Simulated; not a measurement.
**CsPbCl3 (model cell, started as cubic perovskite with Pb in the octahedra): following an unstable mode**

Which phase does CsPbCl3 (model cell, started as cubic perovskite with Pb in the octahedra) fall into along its unstable mode, and how much energy does it gain?

Method: DFT PBE, scalar-relativistic, plane waves, PAW; PAW set soft_1.

## 1. The starting structure

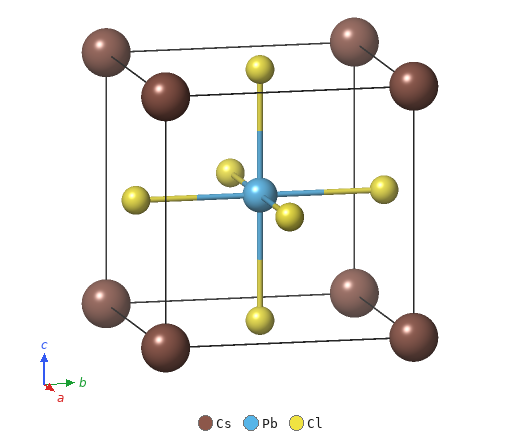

The starting structure, seen slightly off an axis (caesium brown, lead blue, chlorine yellow). Some periodic images of atoms are drawn too.

## 2. Phonons on a q mesh

The cell comes from relaxations at this level that are not shown. Stability and thermal properties need the whole zone. Linear response on a 2×2×2 q mesh gives force constants as far as a supercell of that size would, and the tensors from the zone-centre run are typed in so that the long-range dipole term is interpolated apart.

File input.yaml:

```yaml
crystal:
  lattice:
    - [5.7354216158, 0.0, 0.0]
    - [0.0, 5.7354216158, 0.0]
    - [0.0, 0.0, 5.7354216158]
  atoms:
    - { symbol: Cs, position: [0.0, 0.0, 0.0] }
    - { symbol: Pb, position: [0.5, 0.5, 0.5] }
    - { symbol: Cl, position: [0.5, 0.5, 0.0] }
    - { symbol: Cl, position: [0.5, 0.0, 0.5] }
    - { symbol: Cl, position: [0.0, 0.5, 0.5] }
kpoints:
  mp_grid: { grid: [8, 8, 8] }
hamiltonian:
  xc: pbe
  pseudopotentials: { kind: paw, paw: { folder: soft_1 } }
scf:
  occupations: { method: fixed }
output:
  eigenvalues: true
phonons:
  method: dfpt
  qmesh: [2, 2, 2]
  temperatures: { t_max: 1000, t_step: 50 }
  qpath:
    path:
      - [[0.0, 0.0, 0.0], [0.0, 0.5, 0.0], [0.5, 0.5, 0.0], [0.0, 0.0, 0.0], [0.5, 0.5, 0.5], [0.0, 0.5, 0.0]]
      - [[0.5, 0.5, 0.5], [0.5, 0.5, 0.0]]
    npoints: 10
  non_analytic_term:
    high_frequency_dielectric_tensor: [[3.6896, 0.0, 0.0], [0.0, 3.6896, 0.0], [0.0, 0.0, 3.6896]]
    born_effective_charges:
      - { species: Cs, tensor: [[1.3071, 0.0, 0.0], [0.0, 1.3071, 0.0], [0.0, 0.0, 1.3071]] }
      - { species: Pb, tensor: [[3.8629, 0.0, 0.0], [0.0, 3.8629, 0.0], [0.0, 0.0, 3.8629]] }
      - { species: Cl, tensor: [[-0.7444, 0.0, 0.0], [0.0, -0.7444, 0.0], [0.0, 0.0, -3.6812]] }
      - { species: Cl, tensor: [[-0.7444, 0.0, 0.0], [0.0, -3.6812, 0.0], [0.0, 0.0, -0.7444]] }
      - { species: Cl, tensor: [[-3.6812, 0.0, 0.0], [0.0, -0.7444, 0.0], [0.0, 0.0, -0.7444]] }
    source: "zone-centre run at this cell"
```

Run with:

```
$ dft run input.yaml --threads 8 --pin off --max-ram 16384MiB --backend cpu --events-out ev --progress --plain --runs-dir out
```

Numbers of over 12 decimals in the logs are rounded to 6 here.

Log:

```text
Engine: dft, aarch64-unknown-linux-gnu
Pseudopotentials: kind: paw
Pseudopotential: Cs, paw, valence charge 9, recommended cutoff 420 eV (normal), soft_1/Cs.paw
Pseudopotential: Pb, paw, valence charge 14, recommended cutoff 420 eV (normal), soft_1/Pb.paw
Pseudopotential: Cl, paw, valence charge 7, recommended cutoff 420 eV (normal), soft_1/Cl.paw
Functional definition: PBE
  parameter kappa = 0.804
  parameter beta = 0.066725
  exchange = pbe_x(kappa = kappa, mu = beta*pi^2/3)
  correlation = pbe_c(beta = beta)
Crystal: 5 atoms, lattice volume = 188.667 Å³
Basis set: ecut = 420 eV, 3743 PW (Γ), exchange–correlation on 80×80×80 points (8 copies of the dense FFT grid, shifted against one another)
Bands: 27, of which v1, the nominal top of the filled ones, is band 22 counted from 1 (21 counted from 0)
Symmetry: 48 space group operations
k-points: 35 of 512
Non-local potential: Cs, projectors of the file, l = 0: 3, l = 1: 2, l = 2: 2, l = 3: 2
Non-local potential: Pb, projectors of the file, l = 0: 2, l = 1: 2, l = 2: 2, l = 3: 1
Non-local potential: Cl, projectors of the file, l = 0: 2, l = 1: 2, l = 2: 1
PAW form: soft (Blöchl's): semilocal exchange-correlation on the pseudo side does not see the compensation charge
PAW one-centre angular grid: Cs, 194 points (default); XC on 64 Gauss nodes
PAW one-centre angular grid: Pb, 590 points (default); XC on 64 Gauss nodes
PAW one-centre angular grid: Cl, 110 points (default); XC on 64 Gauss nodes
Initial density: superposition of atomic densities (chi_scale 0.1, normalization cell, long waves kept (reshape's long-wave potential 0.01 eV rms))
Initial wavefunctions: pseudopotential atomic-orbital guess
Functional: x = pbe(κ = 0.804, μ = 0.219515), c = pbe(β = 0.066725)
SCF iter   1: F=—  HF=-20826.903782 eV  |F-HF|=—  |Δ(HF+E_count)|=         —  Δρ=2.21e-2  dr2=2.04e0  ethr=3.10e-3  ⟨swp⟩=5.0  Hψ=3973  notcnv=0  defer=68
preconditioner: auto → Resta (q_TF=auto, 2.141 Å⁻¹)  ε∞=2.9  [insulator: Δε(μ)=1.959 eV  Ē_g=12.604 eV  n_scr=26 (ndim 8)  ℏωp=17.5 eV  f_vac=0.021  ε∞_Penn≈2.9]
SCF iter   2: F=—  HF=-20826.227004 eV  |F-HF|=—  |Δ(HF+E_count)|=   6.77e-1  Δρ=1.10e-2  dr2=7.02e-1  ethr=3.10e-3  ⟨swp⟩=2.6  Hψ=1402  notcnv=0  defer=72
SCF iter   3: F=—  HF=-20825.913181 eV  |F-HF|=—  |Δ(HF+E_count)|=   3.14e-1  Δρ=3.28e-3  dr2=3.68e-2  ethr=1.59e-3  ⟨swp⟩=3.8  Hψ=2367  notcnv=0  defer=95
SCF iter   4: F=—  HF=-20825.904984 eV  |F-HF|=—  |Δ(HF+E_count)|=   8.20e-3  Δρ=1.20e-3  dr2=3.98e-3  ethr=8.37e-5  ⟨swp⟩=2.8  Hψ=1730  notcnv=0  defer=99
SCF iter   5: F=—  HF=-20825.905936 eV  |F-HF|=—  |Δ(HF+E_count)|=   9.53e-4  Δρ=2.16e-4  dr2=8.35e-5  ethr=9.06e-6  ⟨swp⟩=3.1  Hψ=1894  notcnv=0  defer=101
SCF iter   6: F=—  HF=-20825.906037 eV  |F-HF|=—  |Δ(HF+E_count)|=   1.01e-4  Δρ=4.75e-5  dr2=5.50e-6  ethr=1.90e-7  ⟨swp⟩=2.0  Hψ=1672  notcnv=0  defer=102
SCF iter   7: F=—  HF=-20825.906041 eV  |F-HF|=—  |Δ(HF+E_count)|=   4.25e-6  Δρ=1.21e-5  dr2=2.50e-7  ethr=1.25e-8  ⟨swp⟩=2.0  Hψ=1648  notcnv=0  defer=95
SCF iter   8: F=—  HF=-20825.906041 eV  |F-HF|=—  |Δ(HF+E_count)|=   7.20e-7  Δρ=2.53e-6  dr2=1.92e-8  ethr=5.68e-10  ⟨swp⟩=2.0  Hψ=1708  notcnv=0  defer=83
SCF iter   9: F=—  HF=-20825.906041 eV  |F-HF|=—  |Δ(HF+E_count)|=   6.34e-9  Δρ=3.31e-7  dr2=1.90e-10  ethr=4.37e-11  ⟨swp⟩=2.0  Hψ=1680  notcnv=0  defer=83
SCF iter  10: F=-20825.906041 eV  HF=-20825.906041 eV  |F-HF|=1.09e-11  |Δ(HF+E_count)|=  5.57e-10  Δρ=5.92e-8  dr2=6.47e-12  ethr=1.00e-12  ⟨swp⟩=14.2  Hψ=7359  notcnv=0
SCF 1 converged in 10 iterations: F = -20825.906041 eV  dr2 = 6.47e-12
  greatest PAW one-centre occupation: 0.983 electrons in one spin orbital (limit 2), on the Pb atom at site 1 (counted from 0), in its partial waves of l = 2
NSCF: frozen V_eff on 35 k-points
NSCF: frozen V_eff on 125 k-points
DFPT response loops at q = (0, 0, 0) (fractional): preconditioner auto → Resta (q_TF=auto, 2.141 Å⁻¹)  ε∞=5.2 (no band partly filled); β = 1.00, the filter's whole step (`scf.mixing.beta` (0.50) is not read by the response loops at its default; to damp them type it under 1.00, their step now; it binds the ground state too); Broyden in place of MSR1
NSCF: frozen V_eff on 250 k-points
DFPT response loops at q = (0, 0, -0.5) (fractional): mixed as the last ones told, above
NSCF: frozen V_eff on 250 k-points
DFPT response loops at q = (0, -0.5, -0.5) (fractional): mixed as the last ones told, above
NSCF: frozen V_eff on 250 k-points
DFPT response loops at q = (-0.5, -0.5, -0.5) (fractional): mixed as the last ones told, above
SCF converged after 10 iterations
Free energy (F): -20825.906041 eV
Harris-Foulkes:  -20825.906041 eV  (|F-HF|=1.09e-11)
Internal energy: -20825.906041 eV  (E = F + TS)
E sigma→0 (E₀):  -20825.906041 eV
Fermi energy:    3.143471 eV
--- Per-component energies (eV) ---
  E_band       = -257.857613
  E_kinetic    = 892.072936
  E_local      = -2687.966094  (includes V_loc(G=0)·N_el)
  E_nonlocal   = 421.484626
  E_hartree    = 1011.125658
  E_xc         = -709.459765
  E_vxc        = -626.651097  (∫ρ·V_xc dr)
  E_paw        = -17427.089374  (= ΣΔE_a)
  E_vpaw       = -279.049516  (= ΣTr[D̂ρ^β])
  E_aug_tail   = 0.000319  (compensation charges beyond the density's cutoff)
  E_ewald      = -2326.074348
  E_smearing   = -0.000000  (= −TS)
  E_closure    = 0.000000  (closes the sum)
  Σ components = -20825.906041   (vs F -20825.906041, Δ=0.00e0)
--- Band table (eV; the first three rows and the last of 35) ---
  k-point 0: bands = [... 18 lower, 1.0305, 1.1073, 1.1073, 1.1073, 6.8208, 7.8958, 7.8958, 8.7736, ... 1 higher]
  k-point 1: bands = [... 18 lower, 1.0177, 1.0940, 1.0940, 1.1024, 6.9546, 7.9847, 7.9960, 8.7417, ... 1 higher]
  k-point 2: bands = [... 18 lower, 0.9848, 1.0637, 1.0637, 1.1538, 7.2311, 7.9039, 8.2592, 8.3225, ... 1 higher]
  k-point 34: bands = [... 18 lower, 1.4047, 1.4047, 1.4047, 3.1435, 5.3627, 5.3627, 5.3627, 8.5749, ... 1 higher]
--- Phonons (Γ-DFPT): 4 representative perturbations + reference (Σ response iterations 15) ---
  ASR residual: 5.794e-5 → 0.000e0 eV/Å²; symmetrization residual: 3.453e-5 eV/Å²
  ASR residual per site (eV/Å²): 5.79e-5 3.43e-5 4.58e-5 4.58e-5 4.58e-5
  Γ frequencies (cm⁻¹): -10.11 -10.11 -10.11 0.00 0.00 0.00 30.78 30.78 30.78 56.73 56.73 56.73 111.45 111.45 111.45
--- Phonons (arbitrary-q DFPT): 4 irreducible q on the 2×2×2 mesh ---
  q = [0.0000, 0.0000, 0.0000] (star 1, of the zone-centre solve; hermiticity 4.04e-5, symmetrization 1.20e-11): -10.11 -10.11 -10.11 -0.00 0.00 0.00 30.78 30.78 30.78 56.73 56.73 56.73 111.45 111.45 111.45
  q = [0.0000, 0.0000, -0.5000] (star 3, 9 solved perturbations in 975 linear systems a pass and spin channel, the states on 125 of 512 k-point pairs; hermiticity 5.17e-6, symmetrization 3.52e-8): 5.23 5.23 17.32 17.32 39.06 41.02 47.62 47.62 49.58 49.58 53.23 107.55 111.12 111.12 230.76
  q = [0.0000, -0.5000, -0.5000] (star 3, 9 solved perturbations in 975 linear systems a pass and spin channel, the states on 125 of 512 k-point pairs; hermiticity 4.47e-6, symmetrization 1.17e-7): -43.24 -5.82 -5.82 12.79 37.09 46.47 46.47 47.03 47.03 90.90 97.29 97.29 110.76 197.80 240.99
  q = [-0.5000, -0.5000, -0.5000] (star 1, 4 solved perturbations in 350 linear systems a pass and spin channel, the states on 125 of 512 k-point pairs; hermiticity 5.17e-7, symmetrization 4.10e-9): -43.75 -43.75 -43.75 11.83 11.83 11.83 84.02 84.02 84.02 91.70 91.70 91.70 197.48 197.48 247.99
  sum rule: each row above includes the acoustic sum rule's correction from the zone centre's row sums; it moved no ω² by more than (0.59 cm⁻¹)²
  mesh force constants: q→R imaginary residual 7.73e-18; ASR residual 5.794e-5 → 0.000e0 eV/Å²; symmetrization residual 2.665e-15 eV/Å²
  interpolated dispersion: 63 rows × 15 modes
  density of states and harmonic sums: on the 12×12×12 q-mesh, interpolated from the force constants of a 2×2×2 supercell (with the dipole–dipole term of supplied tensors)
  largest difference from the sums on the solved wave vectors: F 7.33e-2 eV, S 1.03e-4 and C_V 2.95e-5 eV/K
  zero-point energy: 0.062521 eV/cell   skipped modes (ω ≤ 0): 170, of them read as no rigid motion or as one in doubt: 167 (1.906e0 modes/cell left out, lowest -43.75 cm⁻¹)   left out of the sums: 1.27e-1 of the cell's modes: C_V's classical limit lies that fraction below 3 k_B per atom; for a crystal, a wire or a layer, F and S can be off by more, and a phonons.interpolated_qmesh denser along its periods is the remedy for the sampling
```

The job ended after 3.3 min (8 threads of Arm Neoverse V1, shared host; peak memory 2 GiB; 26 min of CPU time).

The column dr2 measures how far the density is from self-consistency, as an energy; F and HF (Harris–Foulkes) agree once it is small.

Numbers from this step:

| Property | Result |
| --- | --- |
| gap on the k-mesh | 2.219 eV |
| volume per atom | 37.73 Å³ |
| sum-rule residual before enforcement | 5.79e-5 eV/Å² |
| lowest frequency on the path | -43.75 cm⁻¹ |
| point group | m-3m |
| highest frequency on the path or at a solved wavevector | 248 cm⁻¹ |
| highest optical mode at the zone centre (no LO-TO term) | 111.5 cm⁻¹ |
| lowest optical zone-centre mode | -10.11 cm⁻¹ |
| lowest mode on the q mesh (acoustic modes at Γ apart) | -43.75 cm⁻¹ |

Frequencies (cm⁻¹) solved at each irreducible wavevector; negative means imaginary. Frequencies by wavevector, by row:

```tsv
q in reciprocal lattice units	star	mode 1	mode 2	mode 3	mode 4	mode 13	mode 14	mode 15
0 0 0	1	-10.1	-10.1	-10.1	0	111.5	111.5	111.5
0 0 -0.5	3	5.2	5.2	17.3	17.3	111.1	111.1	230.8
0 -0.5 -0.5	3	-43.2	-5.8	-5.8	12.8	110.8	197.8	241
-0.5 -0.5 -0.5	1	-43.8	-43.8	-43.8	11.8	197.5	197.5	248
```

Interpolated from a 2×2×2 q mesh, with the LO-TO term (at Γ the limit along the path; where Γ stands inside the path, tables give the limit on arrival). Phonon branches along the path, in cm⁻¹:

```tsv
point	branch 1	branch 2	branch 3	branch 4	branch 12	branch 13	branch 14	branch 15
Γ	-10	-10	0	0	64	112	112	215
X	5	5	17	17	108	111	111	231
M	-43	-6	-6	13	97	111	198	241
Γ	-10	-10	0	0	64	112	112	215
R	-44	-44	-44	12	92	198	198	248
X	5	5	17	17	108	111	111	231
jump to R	-44	-44	-44	12	92	198	198	248
M	-43	-6	-6	13	97	111	198	241
```

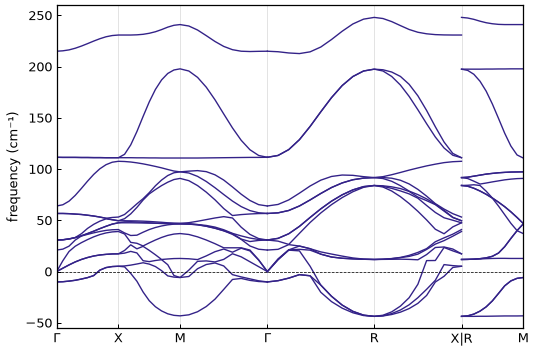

Phonon branches along the path.

Symmetry leaves 4 wavevectors to solve. The lowest mode among them, the acoustic zeros apart, lies at q = (-0.5, -0.5, -0.5) and is imaginary, 43.8i cm⁻¹, so the energy falls along it.

## 3. The mode frozen in, largest atomic shift 0 Å

The mode followed lies at q = (-0.5, -0.5, -0.5) with frequency 43.7i cm⁻¹ and is 3-fold degenerate, the softest among the wavevectors solved. At small amplitude the distorted cell has space group no. 74 by a symmetry search on the positions. The undistorted cell that holds it gives the zero of energy on the same k mesh.

System of this step: CsPbCl3 (model cell, started as cubic perovskite with Pb in the octahedra). Symmetry: Pm-3m, No. 221, cubic system. The conventional cell has a = 5.735 Å, b = 5.735 Å, c = 5.735 Å, α = 90.00°, β = 90.00°, γ = 90.00°. Nearest to Cs lie 12 Cl at 4.06 Å. Pb has 6 Cl at 2.87 Å nearest. Nearest to Cl lie 2 Pb at 2.87 Å and 4 Cs at 4.06 Å. Farther neighbours and most contacts between anions are not listed.

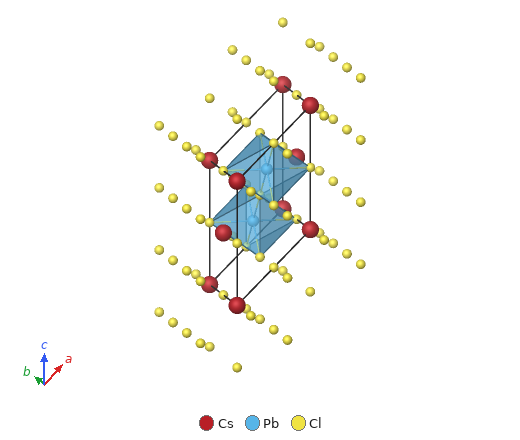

The cell of this step (caesium red, lead blue, chlorine yellow). Some periodic images of atoms are drawn too.

File input.yaml:

```yaml
crystal:
  lattice:
    - [5.7354216158, 5.7354216158, 0.0]
    - [5.7354216158, 0.0, 5.7354216158]
    - [5.7354216158, 0.0, -5.7354216158]
  atoms:
    - { symbol: Cs, position: [0.0, 0.0, 0.0] }
    - { symbol: Cs, position: [0.0, 0.5, 0.5] }
    - { symbol: Pb, position: [0.5, 0.25, 0.75] }
    - { symbol: Pb, position: [0.5, 0.75, 0.25] }
    - { symbol: Cl, position: [0.5, 0.0, 0.0] }
    - { symbol: Cl, position: [0.5, 0.5, 0.5] }
    - { symbol: Cl, position: [0.0, 0.5, 0.0] }
    - { symbol: Cl, position: [0.0, 0.0, 0.5] }
    - { symbol: Cl, position: [0.5, 0.0, 0.5] }
    - { symbol: Cl, position: [0.5, 0.5, 0.0] }
kpoints:
  mp_grid: { grid: [6, 6, 6] }
hamiltonian:
  xc: pbe
  pseudopotentials: { kind: paw, paw: { folder: soft_1 } }
scf:
  occupations: { method: gaussian, width: 0.02 }
output:
  forces: true
  stress: true
  eigenvalues: true
```

Log:

```text
[...]
Crystal: 10 atoms, lattice volume = 377.334 Å³
Basis set: ecut = 420 eV, 7391 PW (Γ), exchange–correlation on 120×120×120 points (8 copies of the dense FFT grid, shifted against one another)
Bands: 54, of which v1, the nominal top of the filled ones, is band 44 counted from 1 (43 counted from 0)
Symmetry: 96 space group operations
[...]
k-points: 16 of 216
[...]
k-point 0: bands = [... 40 lower, 1.4046, 1.4046, 1.4046, 3.1434, 5.3627, 5.3627, 5.3627, 6.8207, ... 4 higher]
  k-point 1: bands = [... 40 lower, 1.3531, 1.3531, 1.3776, 2.7754, 5.6317, 5.6317, 5.7329, 6.9968, ... 4 higher]
  k-point 2: bands = [... 40 lower, 1.2647, 1.2647, 1.3053, 2.0460, 6.3111, 6.3111, 6.4888, 7.3853, ... 4 higher]
  k-point 15: bands = [... 40 lower, 1.1397, 1.3224, 1.7897, 2.1044, 5.9724, 6.1852, 6.6352, 7.9312, ... 4 higher]
[key lines of the parts left out:]
SCF converged after 8 iterations
Free energy (F): -41651.812250 eV
Fermi energy:    4.252957 eV
P = ⅓ Tr σ = -0.0033 GPa (-0.033 kbar)
```

It took 3.7 s on 8 threads; peak memory 1.3 GiB.

Numbers from this step:

```yaml
pressure: -0.003321 GPa
energy_from_the_undistorted_cell: 0 meV/atom
```

At this level the gap is 2.22 eV on the k-mesh of the self-consistent run, which can miss the band edges.

## 4. The mode frozen in, largest atomic shift 0.6 Å

The atoms are moved along the unstable eigenvector, the largest shift by 0.6 Å, with the cell fixed.

input.yaml, the sections that differ from step 3:

```yaml
crystal:
  lattice:
    - [5.7354216158, 5.7354216158, 0.0]
    - [5.7354216158, 0.0, 5.7354216158]
    - [5.7354216158, 0.0, -5.7354216158]
  atoms:
    - { symbol: Cs, position: [0.0, 0.0, 0.0] }
    - { symbol: Cs, position: [0.0, 0.5, 0.5] }
    - { symbol: Pb, position: [0.5, 0.25, 0.75] }
    - { symbol: Pb, position: [0.5, 0.75, 0.25] }
    - { symbol: Cl, position: [0.5739726034, -0.0739726034, -0.0739726034] }
    - { symbol: Cl, position: [0.4260273966, 0.5739726034, 0.5739726034] }
    - { symbol: Cl, position: [0.0, 0.4630136983, 0.0369863017] }
    - { symbol: Cl, position: [0.0, 0.0369863017, 0.4630136983] }
    - { symbol: Cl, position: [0.5, 0.0369863017, 0.4630136983] }
    - { symbol: Cl, position: [0.5, 0.4630136983, 0.0369863017] }
# kpoints, hamiltonian, scf, output: as in step 3
```

Log:

```text
[...]
Crystal: 10 atoms, lattice volume = 377.334 Å³
Basis set: ecut = 420 eV, 7391 PW (Γ), exchange–correlation on 120×120×120 points (8 copies of the dense FFT grid, shifted against one another)
Bands: 54, of which v1, the nominal top of the filled ones, is band 44 counted from 1 (43 counted from 0)
Symmetry: 8 space group operations
[...]
k-points: 46 of 216
[...]
k-point 0: bands = [... 40 lower, 1.2675, 1.2953, 1.2995, 2.7714, 5.2887, 5.3102, 5.3246, 6.9927, ... 4 higher]
  k-point 1: bands = [... 40 lower, 1.2545, 1.2712, 1.3011, 2.4728, 5.5180, 5.5453, 5.6058, 7.1597, ... 4 higher]
  k-point 2: bands = [... 40 lower, 1.2129, 1.2167, 1.2937, 1.8640, 6.0734, 6.1203, 6.2870, 7.4051, ... 4 higher]
  k-point 45: bands = [... 40 lower, 1.0876, 1.2135, 1.6697, 1.9039, 5.7851, 5.9300, 6.3485, 7.4744, ... 4 higher]
[key lines of the parts left out:]
SCF converged after 8 iterations
Free energy (F): -41651.893923 eV
Fermi energy:    4.030059 eV
P = ⅓ Tr σ = -0.3740 GPa (-3.740 kbar)
```

It took 9.7 s on 8 threads; peak memory 1.6 GiB; 75 s of CPU time.

This step gave:

```
pressure                         : -0.3740 GPa
gap on the k-mesh                : 2.517 eV
energy from the undistorted cell : -8.167 meV/atom
```

The energy, extrapolated to zero smearing, is -8.17 meV/atom against the undistorted cell.

The run ends at a pressure of -0.37 GPa, with forces up to 0.097 eV/Å.

## 5. Energy along the mode, all amplitudes (two of the runs are shown above)

An imaginary frequency means negative curvature, so the energy should fall and then rise again as anharmonic terms take over.

Numbers from this step:

- depth at the lowest point sampled: 8.167 meV/atom
- largest atomic shift at that point: 0.6 Å

Energy from the parent against largest atomic shift:

```tsv
largest atomic shift (Å)	energy from the parent (meV/atom)
0.000	0
0.040	-0.08
0.080	-0.316
0.140	-0.948
0.220	-2.24
0.320	-4.32
0.450	-7.01
0.600	-8.17
```

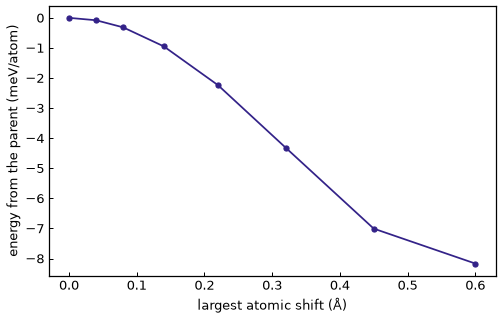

Energy from the parent, plotted against largest atomic shift.

Displacement at unit largest shift by atom:

```tsv
atom	x (Å)	y (Å)	z (Å)	size
Cs1	0.000	0.000	0.000	0.000
Cs2	0.000	0.000	0.000	0.000
Pb3	0.000	0.000	0.000	0.000
Pb4	0.000	0.000	0.000	0.000
Cl5	-0.707	0.707	0.000	1.000
Cl6	0.707	-0.707	0.000	1.000
Cl7	0.000	0.000	-0.707	0.707
Cl8	0.000	0.000	0.707	0.707
Cl9	0.000	0.000	0.707	0.707
Cl10	0.000	0.000	-0.707	0.707
```

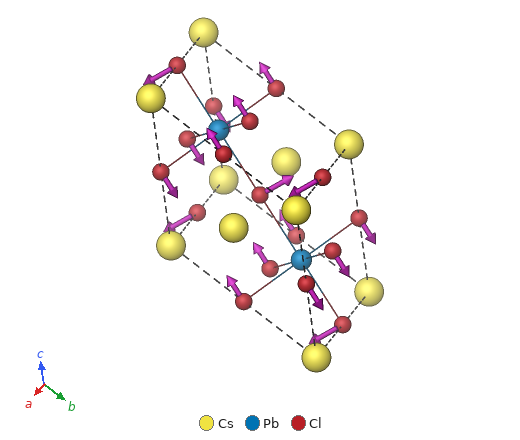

Displacement at unit largest shift as arrows, the longest 1.000 Å. Some periodic images of atoms are drawn too.

The lowest of the steps tried is the last one, at 0.6 Å, 8.17 meV/atom below the parent; the bottom of the well need not coincide with a step.

[end of part 1 of 3]

[Logs are printed without paths, hosts, clocks, repeated set-up lines and the standing remarks that a program may print on its own settings, such as how far it seeks lower states.]

[Hosts, paths, dates, database ids (printed as entryN), source tags and the programs' standing remarks are cut or masked in the printed files.]
